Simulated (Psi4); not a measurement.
# C4H5N (SMILES c1cc[nH]c1): HSE06/def2-SVP

Aim: the energy change on altering one bond length of C4H5N at HSE06/def2-SVP, from 2 runs. 

The results are computed with Psi4 1.11.

1 further run of the same task is left out (set aside as unsound or not needed).

## Step 1: The structure to begin with

C4H5N has 10 atoms, charge 0, and is taken as a singlet. SMILES: `c1cc[nH]c1`. The coordinates come from a PBE0-D4/def2-TZVP relaxation.

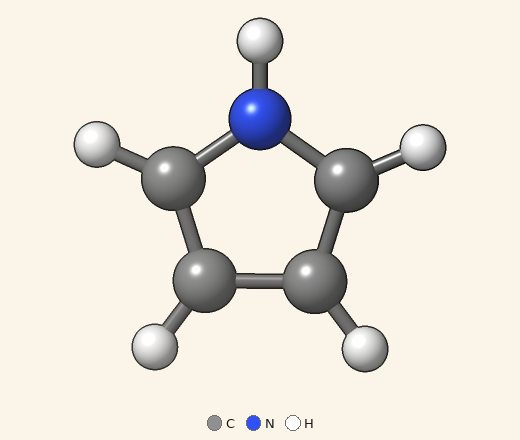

The structure, seen from a chosen angle (carbon grey, nitrogen blue, hydrogen white).

## Step 2: Energy and forces at HSE06/def2-SVP

File c4h5n.xyz:

```xyz
10
C4H5N
C      0.384600     0.594100    -0.956400
C      0.750200    -0.724400    -0.589800
C      0.090300    -1.022300     0.574600
N     -0.655400     0.066100     0.918400
C     -0.486100     1.056300    -0.003400
H      0.721300     1.143400    -1.821400
H      1.421500    -1.381800    -1.119400
H      0.092400    -1.914300     1.179700
H     -1.241900     0.129000     1.729700
H     -0.993800     2.002600     0.090700
```

File run.py:

```python
import psi4

psi4.set_memory(1600000000)
psi4.set_num_threads(1)
psi4.core.set_output_file('psi4.out', False)

with open('c4h5n.xyz') as f:
    atoms = ''.join(f.readlines()[2:])
geom = psi4.geometry('0 1\n' + atoms + 'symmetry c1\nno_reorient\nno_com')

psi4.set_options({
    'basis': 'def2-SVP',
    'puream': True,
    'e_convergence': 1e-09,
    'd_convergence': 1e-08,
    'scf_type': 'pk',
    'dft_radial_points': 99,
    'dft_spherical_points': 590,
})

energy_value, wavefunction = psi4.gradient('hse06', return_wfn=True)
psi4.oeprop(wavefunction, 'LOWDIN_CHARGES', 'QUADRUPOLE', 'WIBERG_LOWDIN_INDICES', title='HSE06')
print('gradient / Eh bohr^-1')
print(energy_value.np.round(6))
print(f'energy = {wavefunction.energy():.10f} Eh')
for k, v in sorted(psi4.core.scalar_variables().items()):
    print(f'{k:45s} {v:18.10f}')
```

Launch:

```console
$ python run.py
```

psi4.out:

```text
[...]
  Running in c1 symmetry.
[...]
  Nuclear repulsion =  161.734864063550646
[...]
  Multiplicity = 1
[...]
  Nalpha       = 18
  Nbeta        = 18
[...]
    Number of basis functions: 95
[...]
   @RKS iter   1:  -209.46349998768065    2.19764e-01   7.92213e-03 DIIS/ADIIS
[...]
   @RKS iter  11:  -209.79229315834471    3.89946e-11   3.62996e-09 DIIS
[...]
    Orbital Energies [Eh]
    ---------------------
    Doubly Occupied:
       1A    -14.420194     2A    -10.230268     3A    -10.230258
       4A    -10.193601     5A    -10.193276     6A     -0.980354
       7A     -0.769545     8A     -0.716556     9A     -0.585830
      10A     -0.560543    11A     -0.538525    12A     -0.424807
      13A     -0.417699    14A     -0.407465    15A     -0.380632
      16A     -0.368441    17A     -0.238706    18A     -0.206815
[...]
  @RKS Final Energy:  -209.79229315834471
   => Energetics <=
    Nuclear Repulsion Energy =            161.7348640635506456
    One-Electron Energy =                -602.3561354932423910
    Two-Electron Energy =                 254.3545377926096194
    DFT Exchange-Correlation Energy =     -23.5255595212625579
    Empirical Dispersion Energy =           0.0000000000000000
    VV10 Nonlocal Energy =                  0.0000000000000000
    Total Energy =                       -209.7922931583447053
[...]
  -Total Gradient:
     Atom            X                  Y                   Z
    ------   -----------------  -----------------  -----------------
       1       -0.001617822999     0.001210563893     0.001533741131
       2       -0.001018300512    -0.000941189624     0.002116299517
       3        0.002281912755    -0.002163011461    -0.001823075590
       4       -0.001008441206     0.000118159899     0.001373202632
       5        0.001252194963     0.001702293629    -0.002976943128
       6       -0.002294278810    -0.003521936599     0.005744041749
       7       -0.004454690822     0.004261302221     0.003576849103
       8       -0.000076090429     0.006047355462    -0.004016046966
       9        0.003604150788    -0.000393352429    -0.004983995510
      10        0.003326391029    -0.006319546662    -0.000537258665
[...]
 Multipole Moments:
 ------------------------------------------------------------------------------------
     Multipole            Electronic (a.u.)      Nuclear  (a.u.)        Total (a.u.)
 ------------------------------------------------------------------------------------
 L = 1.  Multiply by 2.5417464519 to convert [e a0] to [Debye]
 Dipole X            :         -0.1763174           -0.2915847           -0.4679022
 Dipole Y            :          0.3075743           -0.2573807            0.0501936
 Dipole Z            :         -0.5586878            1.2058342            0.6471464
 Magnitude           :                                                    0.8001564
 L = 2.  Multiply by 1.3450342976 to convert [e a0^2] to [Debye ang]
 Quadrupole XX       :        -71.2646772           49.3423272          -21.9223500
 Quadrupole XY       :         31.7707176          -33.1910085           -1.4202910
[...]
```

Standard output:

```text
gradient / Eh bohr^-1
[[-1.618e-03  1.211e-03  1.534e-03]
 [-1.018e-03 -9.410e-04  2.116e-03]
 [ 2.282e-03 -2.163e-03 -1.823e-03]
 [-1.008e-03  1.180e-04  1.373e-03]
 [ 1.252e-03  1.702e-03 -2.977e-03]
 [-2.294e-03 -3.522e-03  5.744e-03]
 [-4.455e-03  4.261e-03  3.577e-03]
 [-7.600e-05  6.047e-03 -4.016e-03]
 [ 3.604e-03 -3.930e-04 -4.984e-03]
 [ 3.326e-03 -6.320e-03 -5.370e-04]]
energy = -209.7922931583 Eh
CURRENT ENERGY                                   -209.7922931583
CURRENT REFERENCE ENERGY                         -209.7922931583
DD SOLVATION ENERGY                                 0.0000000000
DFT FUNCTIONAL TOTAL ENERGY                      -209.7922931583
DFT TOTAL ENERGY                                 -209.7922931583
DFT VV10 ENERGY                                     0.0000000000
DFT XC ENERGY                                     -23.5255595213
GRID ELECTRONS ALPHA                               17.9999998927
GRID ELECTRONS BETA                                17.9999998927
GRID ELECTRONS TOTAL                               35.9999997854
NUCLEAR REPULSION ENERGY                          161.7348640636
ONE-ELECTRON ENERGY                              -602.3561354932
PCM POLARIZATION ENERGY                             0.0000000000
PE ENERGY                                           0.0000000000
SCF ITERATION ENERGY                             -209.7922931583
SCF ITERATIONS                                     11.0000000000
SCF TOTAL ENERGY                                 -209.7922931583
TWO-ELECTRON ENERGY                               254.3545377926
XC GRID RADIAL POINTS                              99.0000000000
XC GRID SPHERICAL POINTS                          590.0000000000
XC GRID TOTAL POINTS                           546229.0000000000
```

Wall time 39 s (1 thread of Intel Xeon 6975P-C (Granite Rapids), shared host); peak memory 0.91 GiB.

## Step 3: The distorted shape

File job.json:

```json
{
  "schema_name": "qcschema_input",
  "schema_version": 1,
  "molecule": {
    "schema_name": "qcschema_molecule",
    "schema_version": 2,
    "symbols": ["C", "C", "C", "N", "C", "H", "H", "H", "H", "H"],
    "geometry": [-0.03675706, -0.12298149, 0.15425645, 0.65412681, -2.61458538, 0.84703005, -0.59290346, -3.17753479, 3.04742715, -2.00207223, -1.12075688, 3.69711499, -1.6821416, 0.75044993, 1.95516545, 1.36305945, 2.16071285, -3.44194716, 1.92269996, -3.85689134, -0.1537689, -0.58893504, -4.8631705, 4.19090043, -3.1103966, -1.00189311, 5.2302498, -2.64155555, 2.53869776, 2.13298868],
    "molecular_charge": 0,
    "molecular_multiplicity": 1,
    "fix_symmetry": "c1",
    "fix_com": true,
    "fix_orientation": true
  },
  "driver": "gradient",
  "model": {
    "method": "hse06",
    "basis": "def2-SVP"
  },
  "keywords": {
    "reference": "rks",
    "puream": true,
    "e_convergence": 1e-09,
    "d_convergence": 1e-08,
    "scf_type": "pk",
    "dft_radial_points": 99,
    "dft_spherical_points": 590,
    "scf_properties": ["MAYER_INDICES", "WIBERG_LOWDIN_INDICES", "LOWDIN_CHARGES"]
  }
}
```

Launch:

```console
$ psi4 --qcschema job.json -n 1 --memory 1600MB
```

stdout, cut to the lines that bear on the results:

```text
[...]
  Running in c1 symmetry.
[...]
  Nuclear repulsion =  158.383329937803865
[...]
  Multiplicity = 1
[...]
  Nalpha       = 18
  Nbeta        = 18
[...]
    Number of basis functions: 95
[...]
   @RKS iter   1:  -208.98817345248335    4.57038e-01   9.31808e-03 DIIS/ADIIS
[...]
   @RKS iter  14:  -209.59688785668445   -5.88329e-12   1.94096e-09 DIIS
[...]
  @RKS Final Energy:  -209.59688785668445
   => Energetics <=
    Nuclear Repulsion Energy =            158.3833299378038646
    One-Electron Energy =                -595.0778095239120375
    Two-Electron Energy =                 250.4599202462671883
    DFT Exchange-Correlation Energy =     -23.3623285168434585
    Empirical Dispersion Energy =           0.0000000000000000
    VV10 Nonlocal Energy =                  0.0000000000000000
    Total Energy =                       -209.5968878566844467
[...]
 Multipole Moments:
 ------------------------------------------------------------------------------------
     Multipole            Electronic (a.u.)      Nuclear  (a.u.)        Total (a.u.)
 ------------------------------------------------------------------------------------
 L = 1.  Multiply by 2.5417464519 to convert [e a0] to [Debye]
 Dipole X            :         26.3930823          -27.0156853           -0.6226030
 Dipole Y            :         43.6203098          -43.8557529           -0.2354431
 Dipole Z            :        -68.7942515           69.8615024            1.0672509
 Magnitude           :                                                    1.2578125
[...]
  -Total Gradient:
     Atom            X                  Y                   Z
    ------   -----------------  -----------------  -----------------
       1       -0.010500218101    -0.010200874868     0.022253168854
       2       -0.012550896921    -0.001774704726     0.019482380064
       3        0.004022996931    -0.007456401266    -0.000751035282
       4       -0.003873534878     0.001114991967     0.004866990990
       5        0.002292113230    -0.014807366406     0.006767664016
       6        0.018281957557     0.029197686944    -0.046538907309
       7       -0.004323458070     0.004894592852     0.002954475924
       8       -0.001000944186     0.006609978547    -0.003052120659
       9        0.004380026472    -0.001472019002    -0.005378616770
      10        0.003266055932    -0.006101881988    -0.000598130444
[...]
```

Wall time 47 s (1 thread of Intel Xeon 6975P-C (Granite Rapids), shared host); peak memory 0.89 GiB.

## Step 4: What came out

Level: HSE06/def2-SVP.

| quantity | value |
| --- | --- |
| first shape: total energy | -209.79229 Eh |
| first shape: dipole moment | 2.03 D |
| first shape: HOMO energy | -5.63 eV |
| first shape: LUMO energy | 0.95 eV |
| first shape: HOMO–LUMO gap | 6.58 eV |
| first shape: largest force on an atom | 0.373 eV/Å |
| distorted shape: total energy | -209.59689 Eh |
| distorted shape: dipole moment | 3.20 D |
| distorted shape: HOMO energy | -6.02 eV |
| distorted shape: LUMO energy | -3.48 eV |
| distorted shape: HOMO–LUMO gap | 2.54 eV |
| distorted shape: largest force on an atom | 2.977 eV/Å |
| energy change with the C1–H6 bond stretched from 1.079 to 2.373 Å | 5.317 eV |

**Reading.** One bond (distorted shape) is far stretched, which a spin-restricted single reference describes badly; a broken-symmetry solution may lie lower. With the C1–H6 bond stretched from 1.079 to 2.373 Å the energy rises by 5.32 eV (123 kcal/mol). The first shape isn't relaxed at this level, so the change isn't measured from a minimum. A restricted reference can't describe the breaking bond well at this length. The largest force (first shape) is 0.37 eV/Å: the shape isn't a stationary point for this species at this level.
